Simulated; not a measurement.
# Transmission over the surface Brillouin zone: Au(111) / one layer of Re(0001) / Au(111)

Electrons pass Au(111) / one layer of Re(0001) / Au(111) along the stacking direction (PBE). Each point is one wave vector in the plane, which is kept on the way through; one spin is counted, at 0.01 eV from the Fermi level. The mesh has 30 × 30 points. All parts share one lattice in the plane, so those that would have another are stretched or squeezed there. The atoms stand where they were built, without relaxation. Spin–orbit coupling is left out.

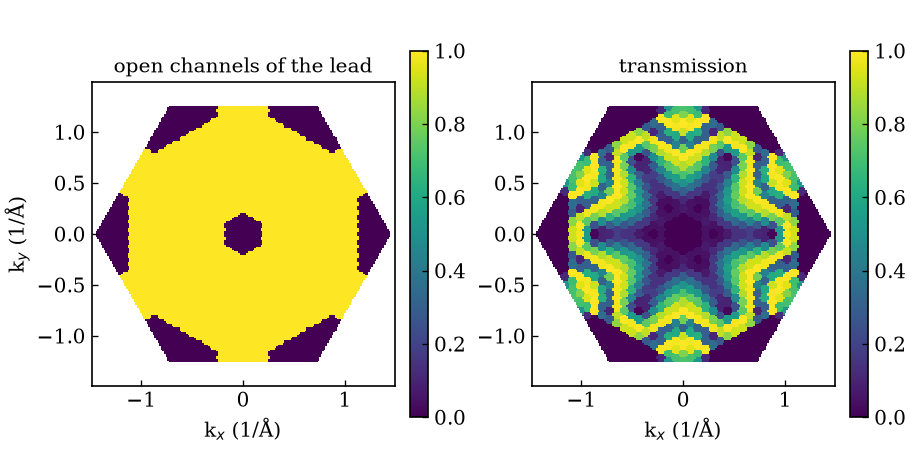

Averaged over the zone the lead offers 0.80 channels a cell and 0.43 passes, 54 %. Over 20 % of the zone the lead has no channel at this energy, so nothing can pass there.

Unless a measurement is named, the values are calculated.

The run (SCF and transmission, PBE, ReAu8, 9 atoms, k-mesh 15×15×2, cutoff 420 eV) took 88 s on 4 threads of Arm Neoverse V1, shared host.
